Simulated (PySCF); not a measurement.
## Electronic structure of AlAs (triplet) in real space

```yaml
atoms:
  - { symbol: Al, position_ang: [0.0000, 0.0000, -1.8667] }
  - { symbol: As, position_ang: [0.0000, 0.0000, 0.6723] }
```

Theory: PBE0/def2-SVP, non-relativistic Hamiltonian with scalar-relativistic core potentials where named, at a bond length of 2.539 Å in PySCF 2.14.0.

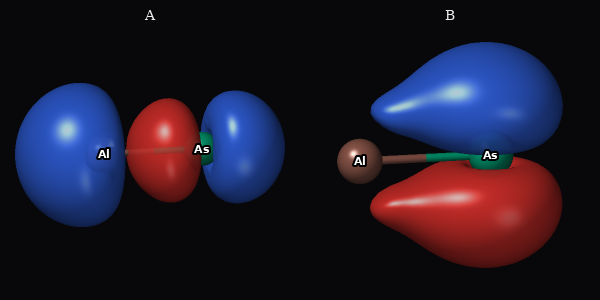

Figure 1. Two frontier α-spin orbitals, each drawn at the value that holds 80 % of its norm (blue and red are the two phases), in no order; of a degenerate pair one member is drawn.

Q: Label each orbital by symmetry, say whether it is occupied, and order them by energy.

A: Orbital B: π, occupied in this spin, −6.91 eV; mainly on As (90 %).
Orbital A: σ, occupied in this spin, −5.69 eV; shared between the atoms (Al 55 %, As 45 %).

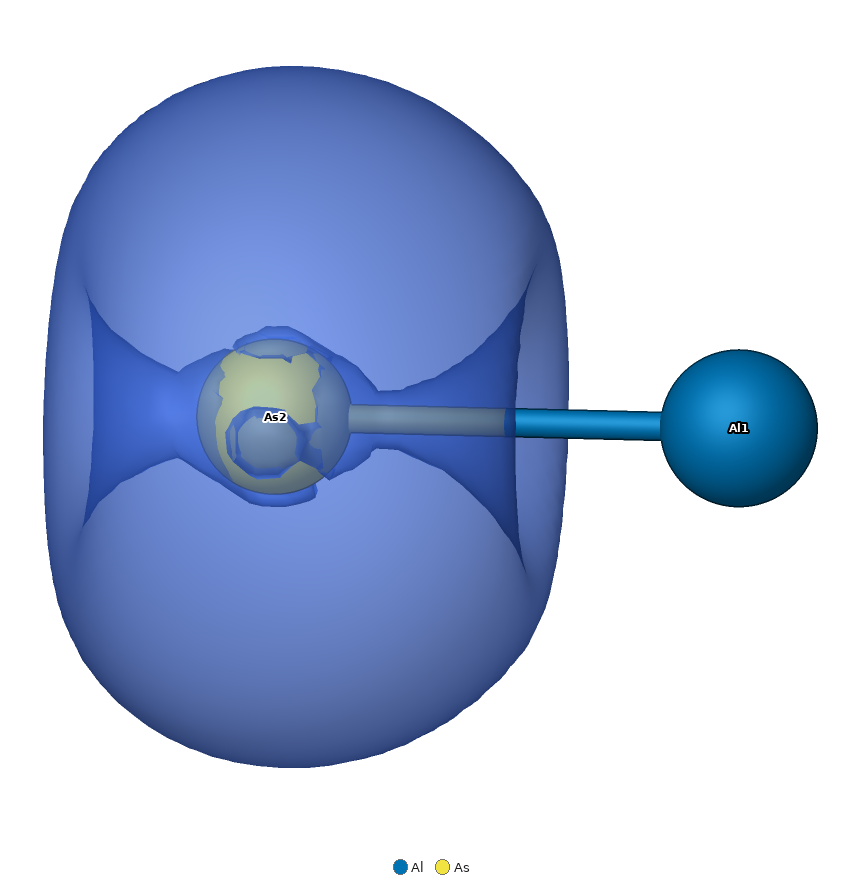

Figure 2. Isosurfaces of the spin density (α minus β) at +0.02 (blue) and −0.02 e/Å³ (red), seen from one side.

Q: Which atoms carry the spin?

A: The unpaired spin (2 electrons) lies mostly on As2 (about 1.8) and Al1 (about 0.2), in electrons by Hirshfeld's partition.

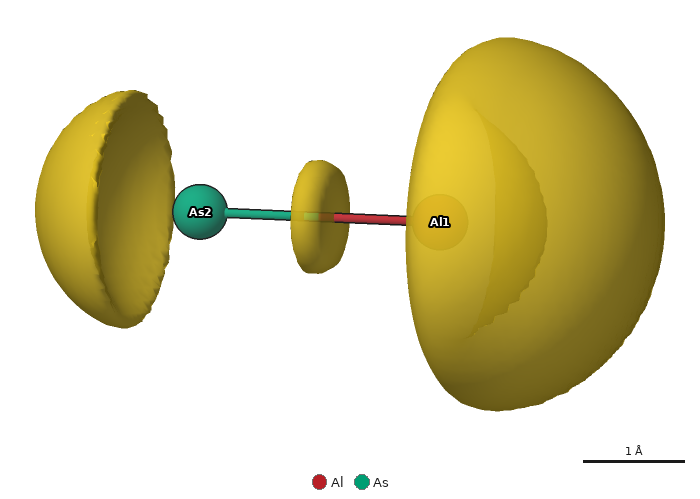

Figure 3. Isosurface of the electron localisation function at 0.85 (yellow), seen from one side. Only the valence region is drawn (cores and ρ < 0.01 e/Å³ removed).

Q: Identify the bonds, lone pairs and shells in this picture.

A: The ELF exceeds this value in one region between bonded Al–As atoms (shared pairs), one lobe on Al, pointing away from the bonds (non-bonding electrons) and one lobe on As, pointing away from the bonds (non-bonding electrons). Profiles from the grid: Al–As (2.54 Å): the ELF peaks at about 0.90 between the atoms: a covalent bond.
